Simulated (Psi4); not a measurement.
# AlH2Br (SMILES [H][Al]([H])[Br]): a chain of runs

We compute a structure relaxation (PBEh-3c/def2-mSVP), then vibrational wavenumbers of AlH2Br. 

The calculation is run with Psi4 1.11.

1 further run of the same task is left out (for a known fault of the program).

### Step 1. The molecule

AlH2Br: 4 atoms, total charge 0, spin state singlet. SMILES: `[H][Al]([H])[Br]`. The shape comes from GFN2-xTB, which is rough for such elements, and wasn't checked as a minimum. The run starts from this shape.

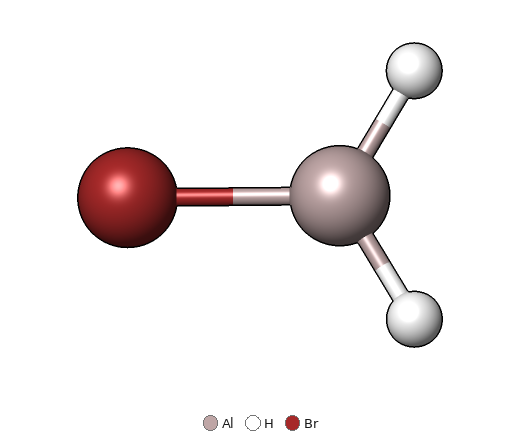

The structure, seen from a chosen angle (aluminium light grey, hydrogen white, bromine red).

### Step 2. A geometry optimisation at PBEh-3c/def2-mSVP (density fitting) (run 1)

The input, input.dat:

```
memory 1600 MB

molecule {
  0 1
  Al     0.085960     0.143320     0.001240
  H      1.619870     0.141230     0.011920
  H     -0.640600     1.494120    -0.021230
  Br    -1.065230    -1.778670     0.008060
  units angstrom
}

set geom_maxiter 60

e, wfn = optimize("pbeh-3c", return_wfn=True)
```

Launch:

```console
psi4 -i input.dat -o output.dat -n 1
```

output.dat:

```text
Psi4 1.11 release

gradient() will perform analytic gradient computation.

   => Loading Basis Set <=

    Name: DEF2-MSVP
    Role: ORBITAL
    Keyword: BASIS

   => PBEH3C: Empirical Dispersion <=

        s6 =       1.000000
        s8 =       0.000000
        a1 =       0.486000
        a2 =       4.500000

         ---------------------------------------------------------
                                   SCF
                              RKS Reference
                        1 Threads,   1525 MiB Core
         ---------------------------------------------------------

  ==> Geometry <==

    Molecular point group: c1
    Full point group: C1

    Geometry (in Angstrom), charge = 0, multiplicity = 1:

       Center              X                  Y                   Z               Mass
    ------------   -----------------  -----------------  -----------------  -----------------
         AL           0.834322332449     1.392950553878    -0.004877340860    26.981538530000
         H            2.368232332449     1.390860553878     0.005802659140     1.007825032230
         H            0.107762332449     2.743750553878    -0.027347340860     1.007825032230
         BR          -0.316867667551    -0.529039446122     0.001942659140    78.918337600000

  Running in c1 symmetry.

  Rotational constants: A =      4.81957  B =      0.14938  C =      0.14489 [cm^-1]
  Rotational constants: A = 144487.04301  B =   4478.29466  C =   4343.66682 [MHz]
  Nuclear repulsion =  127.863678834309823

  Charge       = 0
  Multiplicity = 1
  Electrons    = 50
  Nalpha       = 25
  Nbeta        = 25

  ==> Algorithm <==

  SCF Algorithm Type is DF.
  DIIS enabled.
  MOM disabled.
  Fractional occupation disabled.
  Guess Type is SAD.
  Energy threshold   = 1.00e-08
  Density threshold  = 1.00e-08
  Integral threshold = 1.00e-12

  ==> Primary Basis <==

  Basis Set: DEF2-MSVP
    Blend: DEF2-MSVP
    Number of shells: 24
    Number of basis functions: 54
    Number of Cartesian functions: 58
    Spherical Harmonics?: true
    Max angular momentum: 2

  ==> DFT Potential <==

   => LibXC <=

    Version 7.1.2

   => Composite Functional: PBEH3C <=

    PBE Hybrid based 3C composite method with a small basis set, gCP and D3(BJ)

    Deriv               =              1
    GGA                 =           TRUE
    Meta                =          FALSE

    Exchange Hybrid     =           TRUE
    MP2 Hybrid          =          FALSE

   => Exchange Functionals <=

    0.5800     XC_GGA_X_PBE

   => Exact (HF) Exchange <=

    0.4200               HF

   => Correlation Functionals <=

    1.0000     XC_GGA_C_PBE

   => LibXC Density Thresholds  <==

    XC_GGA_C_PBE:  1.00E-12
    XC_GGA_X_PBE:  1.00E-15

   => Molecular Quadrature <=

    Radial Scheme          =       TREUTLER
    Pruning Scheme         =           NONE
    Nuclear Scheme         =       TREUTLER

    Blocking Scheme        =         OCTREE
    BS radius alpha        =              1
    Pruning alpha          =              1
    Radial Points          =             75
    Spherical Points       =            302
    Total Points           =          86715
    Total Blocks           =            704
    Max Points             =            256
    Max Functions          =             53
    Weights Tolerance      =       1.00E-15

   => Loading Basis Set <=

    Name: (DEF2-MSVP AUX)
    Role: JKFIT
    Keyword: DF_BASIS_SCF

  ==> Integral Setup <==

  DFHelper Memory: AOs need 0.011 GiB; user supplied 1.022 GiB.
  SCF_SUBTYPE=INCORE selected. In-core MEM_DF algorithm will be used.
  Using in-core AOs.

  ==> MemDFJK: Density-Fitted J/K Matrices <==

    J tasked:                   Yes
    K tasked:                   Yes
    wK tasked:                   No
    Memory [MiB]:              1046
    Algorithm:                 Core
    Schwarz Cutoff:           1E-12
    Mask sparsity (%):       0.7545
    Fitting Condition:        1E-10

   => Auxiliary Basis Set <=

  Basis Set: (DEF2-MSVP AUX)
    Blend: DEF2-UNIVERSAL-JKFIT
    Number of shells: 110
    Number of basis functions: 430
    Number of Cartesian functions: 566
    Spherical Harmonics?: true
    Max angular momentum: 5

  Cached 100.0% of DFT collocation blocks in 0.096 [GiB].

  Minimum eigenvalue in the overlap matrix is 2.8736880515E-02.
  Reciprocal condition number of the overlap matrix is 8.4658886638E-03.
    Using symmetric orthogonalization.

  ==> Pre-Iterations <==

  SCF Guess: Superposition of Atomic Densities via on-the-fly atomic UHF (no occupation information).

   -------------------------
    Irrep   Nso     Nmo
   -------------------------
     A         54      54
   -------------------------
    Total      54      54
   -------------------------

  ==> Iterations <==

                           Total Energy        Delta E     RMS |[F,P]|

   @DF-RKS iter SAD: -2814.47959375914706   -2.81448e+03   0.00000e+00
   @DF-RKS iter   1: -2816.08797132437303   -1.60838e+00   2.36828e-02 ADIIS/DIIS
   @DF-RKS iter   2: -2816.16608635149669   -7.81150e-02   1.97907e-02 ADIIS/DIIS
   @DF-RKS iter   3: -2816.36243166426266   -1.96345e-01   9.93764e-04 ADIIS/DIIS
   @DF-RKS iter   4: -2816.36418989829554   -1.75823e-03   2.98714e-04 ADIIS/DIIS
   @DF-RKS iter   5: -2816.36435489180030   -1.64994e-04   3.21727e-05 DIIS
   @DF-RKS iter   6: -2816.36435697500838   -2.08321e-06   5.89563e-06 DIIS
   @DF-RKS iter   7: -2816.36435705292115   -7.79128e-08   6.57006e-07 DIIS
   @DF-RKS iter   8: -2816.36435705569693   -2.77578e-09   6.89401e-08 DIIS
   @DF-RKS iter   9: -2816.36435705572239   -2.54659e-11   8.14850e-09 DIIS
  Energy and wave function converged.

[... 35 lines left out ...]
    Nuclear Repulsion Energy =            127.8636788343098232
[... 2 lines left out ...]
    DFT Exchange-Correlation Energy =     -64.1512715128238824
[... 2 lines left out ...]
    Total Energy =                      -2816.3643570557223939
[... 16 lines left out ...]
 Dipole Z            :          0.0350275           -0.0320442            0.0029833
[... 120 lines left out ...]
	Measures of convergence in internal coordinates in au.
[... 84 lines left out ...]
    Weights Tolerance      =       1.00E-15
[... 53 lines left out ...]
   @DF-RKS iter   1: -2816.36557417862696   -1.47410e-02   1.03855e-04 ADIIS/DIIS
[... 2 lines left out ...]
   @DF-RKS iter   4: -2816.36560443919097   -1.62403e-07   3.96789e-06 DIIS
[... 2 lines left out ...]
   @DF-RKS iter   7: -2816.36560444873203   -5.00222e-12   8.85690e-09 DIIS
[... 13 lines left out ...]
  @DF-RKS Final Energy: -2816.36560444873203
[... 5 lines left out ...]
    Two-Electron Energy =                1295.0997611073212283
[... 2 lines left out ...]
    VV10 Nonlocal Energy =                  0.0000000000000000
[... 16 lines left out ...]
 Dipole Y            :         -6.6330642            7.0364296            0.4033654
[... 88 lines left out ...]
	                                 ==> Convergence Check <==
[... 8 lines left out ...]
	  Convergence Criteria     1.00e-06 *    3.00e-04 *             o    1.20e-03 *             o
[... 88 lines left out ...]
   @DF-RKS iter   0: -2816.35789902988154   -2.81636e+03   1.24193e-03
[... 2 lines left out ...]
   @DF-RKS iter   3: -2816.36436275863980   -3.87178e-06   1.46254e-05 DIIS
[... 2 lines left out ...]
   @DF-RKS iter   6: -2816.36436320726170   -4.73392e-10   1.65648e-07 DIIS
[... 2 lines left out ...]
  Energy and wave function converged.
[... 16 lines left out ...]
    Nuclear Repulsion Energy =            127.2010219387132111
[... 2 lines left out ...]
    DFT Exchange-Correlation Energy =     -64.1386259746945626
[... 2 lines left out ...]
    Total Energy =                      -2816.3643632073171830
[... 16 lines left out ...]
 Dipole Z            :          0.1769483            0.0603846            0.2373329
[... 89 lines left out ...]
	Measures of convergence in internal coordinates in au.
[... 73 lines left out ...]
    Weights Tolerance      =       1.00E-15
[... 22 lines left out ...]
   @DF-RKS iter   1: -2816.36559334881713    2.50514e-03   6.36882e-05 DIIS
[... 2 lines left out ...]
   @DF-RKS iter   4: -2816.36560953180924   -2.58833e-07   1.90776e-06 DIIS
[... 2 lines left out ...]
   @DF-RKS iter   7: -2816.36560954662809   -1.27329e-11   2.22484e-08 DIIS
[... 8 lines left out ...]
    Final Occupation by Irrep:
[... 10 lines left out ...]
    One-Electron Energy =               -4174.5124063713383293
[... 2 lines left out ...]
    Empirical Dispersion Energy =           0.0031234880518454
[... 16 lines left out ...]
 Dipole X            :         -3.8969971            4.1751580            0.2781609
[... 43 lines left out ...]
    Weights Tolerance      =       1.00E-15
[... 52 lines left out ...]
	   Step    Total Energy     Delta E     Max Force     RMS Force      Max Disp      RMS Disp
[... 105 lines left out ...]
                           Total Energy        Delta E     RMS |[F,P]|
[... 3 lines left out ...]
   @DF-RKS iter   2: -2816.36580029309789   -3.61474e-06   8.83489e-06 DIIS
[... 2 lines left out ...]
   @DF-RKS iter   5: -2816.36580053624402   -2.66709e-09   2.20555e-07 DIIS
[... 2 lines left out ...]
  Energy and wave function converged.
[... 16 lines left out ...]
    Nuclear Repulsion Energy =            127.2061521652030223
[... 2 lines left out ...]
    DFT Exchange-Correlation Energy =     -64.1407558188837470
[... 2 lines left out ...]
    Total Energy =                      -2816.3658005363563461
[... 16 lines left out ...]
 Dipole Z            :          0.0278175           -0.0280921           -0.0002746
[... 89 lines left out ...]
	Measures of convergence in internal coordinates in au.
[... 73 lines left out ...]
    Weights Tolerance      =       1.00E-15
[... 22 lines left out ...]
   @DF-RKS iter   1: -2816.36580083709850   -3.06357e-06   2.90139e-06 DIIS
[... 2 lines left out ...]
   @DF-RKS iter   4: -2816.36580086044523   -1.15506e-10   3.30158e-08 DIIS
[... 2 lines left out ...]
  Energy and wave function converged.
[... 11 lines left out ...]
       1A   -484.520002     2A    -63.182089     3A    -56.885255
       4A    -56.884332     5A    -56.883921     6A    -56.644375
       7A     -9.010897     8A     -6.780504     9A     -6.776127
[... 4 lines of this table left out ...]
      22A     -0.389825    23A     -0.384724    24A     -0.357341
      25A     -0.336714

    Virtual:

      26A     -0.047667    27A      0.029989    28A      0.075761
      29A      0.107295    30A      0.132143    31A      0.293817
      32A      0.300788    33A      0.317454    34A      0.392078
[... 6 lines of this table left out ...]
      53A      3.588529    54A      3.777006

    Final Occupation by Irrep:
              A
    DOCC [    25 ]
    NA   [    25 ]
    NB   [    25 ]

  @DF-RKS Final Energy: -2816.36580086045069

   => Energetics <=

    Nuclear Repulsion Energy =            127.1824804877134198
    One-Electron Energy =               -4174.4871549635645351
    Two-Electron Energy =                1295.0765417923573750
    DFT Exchange-Correlation Energy =     -64.1407837665837093
    Empirical Dispersion Energy =           0.0031155896266778
    VV10 Nonlocal Energy =                  0.0000000000000000
    Total Energy =                      -2816.3658008604506904

Computation Completed

Properties will be evaluated at   0.000000,   0.000000,   0.000000 [a0]

Properties computed using the SCF density matrix

 Multipole Moments:

 ------------------------------------------------------------------------------------
     Multipole            Electronic (a.u.)      Nuclear  (a.u.)        Total (a.u.)
 ------------------------------------------------------------------------------------

 L = 1.  Multiply by 2.5417464519 to convert [e a0] to [Debye]
 Dipole X            :         -3.8949082            4.1757024            0.2807943
 Dipole Y            :         -6.5051085            6.9740945            0.4689860
 Dipole Z            :          0.0267792           -0.0287026           -0.0019233
 Magnitude           :                                                    0.5466233

 ------------------------------------------------------------------------------------

	total time  =          1 seconds =       0.02 minutes

         ------------------------------------------------------------
                                   SCF GRAD
         ------------------------------------------------------------

  ==> Geometry <==

    Molecular point group: c1
    Full point group: C1

    Geometry (in Angstrom), charge = 0, multiplicity = 1:

       Center              X                  Y                   Z               Mass
    ------------   -----------------  -----------------  -----------------  -----------------
         AL           0.838551473171     1.400520065729    -0.005761818466    26.981538530000
         H            2.406542497499     1.313689016561     0.009139976618     1.007825032230
         H            0.021530872209     2.741575895744    -0.025833861086     1.007825032230
         BR          -0.317701598479    -0.530614111750     0.002183107841    78.918337600000

  Nuclear repulsion =  127.182480487713420

   => Molecular Quadrature <=

    Radial Scheme          =       TREUTLER
    Pruning Scheme         =           NONE
    Nuclear Scheme         =       TREUTLER

    Blocking Scheme        =         OCTREE
    BS radius alpha        =              1
    Pruning alpha          =              1
    Radial Points          =             75
    Spherical Points       =            302
    Total Points           =          86795
    Total Blocks           =            713
    Max Points             =            256
    Max Functions          =             53
    Weights Tolerance      =       1.00E-15

  -Total Gradient:
     Atom            X                  Y                   Z
    ------   -----------------  -----------------  -----------------
       1       -0.000015691082    -0.000025269685     0.000000422015
       2        0.000005209584    -0.000003677261    -0.000000039650
       3       -0.000005357869     0.000002991037    -0.000000197855
       4        0.000011426438     0.000018587514    -0.000000153705

	total time  =          1 seconds =       0.02 minutes

    			-----------------------------------------

    			 OPTKING 3.0: for geometry optimizations

    			        with contributions from

    			-----------------------------------------

	                            ===> Fragment 1 <==

	 Z (Atomic Numbers)          Masses                          Geom
	      13.000000            26.981539          1.58463263  2.64659936 -0.01088826
	       1.000000             1.007825          4.54770623  2.48251246  0.01727205
	       1.000000             1.007825          0.04068745  5.18082760 -0.04881892
	      35.000000            78.918338         -0.60036901 -1.00271535  0.00412548

	 - Coordinate -           - BOHR/RAD -       - ANG/DEG -
	 R(1,2)           =         2.967747           1.570464
	 R(1,3)           =         2.967746           1.570464
	 R(1,4)           =         4.253464           2.250836
[... 5 lines of this table left out ...]
	 O(4,1,2,3)       =        -0.000007          -0.000404

	        --- Internal Coordinate Step in ANG or DEG, aJ/ANG or AJ/DEG ---
	-------------------------------------------------------------------------------
	           Coordinate      Previous         Force          Change          New
	           ----------      --------        ------          ------        ------
	               R(1,2)       1.57046       -0.00005       -0.00002       1.57044
	               R(1,3)       1.57046       -0.00005       -0.00002       1.57044
	               R(1,4)       2.25084        0.00020        0.00008       2.25092
[... 5 lines of this table left out ...]
	           O(4,1,2,3)      -0.00040        0.00000        0.00031      -0.00010
	-------------------------------------------------------------------------------

	                                 ==> Convergence Check <==

	Measures of convergence in internal coordinates in au.

	Criteria marked as inactive (o), active & met (*), and active & unmet ( ).

	----------------------------------------------------------------------------------------------
	   Step    Total Energy     Delta E     Max Force     RMS Force      Max Disp      RMS Disp
	----------------------------------------------------------------------------------------------
	  Convergence Criteria     1.00e-06 *    3.00e-04 *             o    1.20e-03 *             o
	----------------------------------------------------------------------------------------------
	     6   -2816.36580086   -3.24e-07 *    2.40e-05 *    8.60e-06 o    1.54e-04 *    5.60e-05 o  ~
	----------------------------------------------------------------------------------------------

Next Geometry in Ang
	Fragment 1 (Ang)

	   Al   0.8385641899   1.4005377911  -0.0057640819
	    H   2.4065316312   1.3137204114   0.0091404149
	    H   0.0215619762   2.7415767004  -0.0258327555
	   Br  -0.3177345529  -0.5306640366   0.0021838274

    Final optimized geometry and variables:
    Molecular point group: c1
    Full point group: C1

    Geometry (in Angstrom), charge = 0, multiplicity = 1:

    AL           0.838551473171     1.400520065729    -0.005761818466
    H            2.406542497499     1.313689016561     0.009139976618
    H            0.021530872209     2.741575895744    -0.025833861086
    BR          -0.317701598479    -0.530614111750     0.002183107841

    Psi4 run time: 0:00:14.06

[set-up sections that repeat, and orbital energies of the middle runs, are left out above]
```

Standard output:

```text
Optimizer: Optimization complete!
```

It took 15 s on 1 thread of Intel Xeon Platinum 8559C (Emerald Rapids), shared host; peak memory 0.37 GiB.

Step by step:

```
step  energy from the first frame kept (eV)  largest force (eV/Å)
   0                                 0.0000                0.6481
   1                                -0.0339                0.2495
   2                                -0.0002                0.6104
   3                                -0.0341                0.2150
   4                                -0.0393                0.0166
   5                                -0.0393                0.0015
```

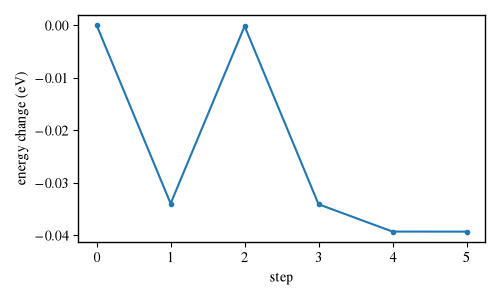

Energy along the run.

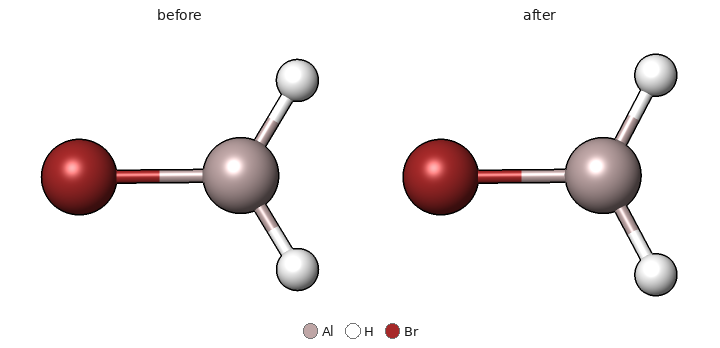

Before and after, at one scale.

After the run. Bond lengths: Al1–Br4 2.251 Å, Al1–H2 1.570 Å, Al1–H3 1.570 Å. Angles: H2–Al1–Br4 117.7°, H3–Al1–Br4 117.7°, H2–Al1–H3 124.5°.

[end of part 1 of 2]
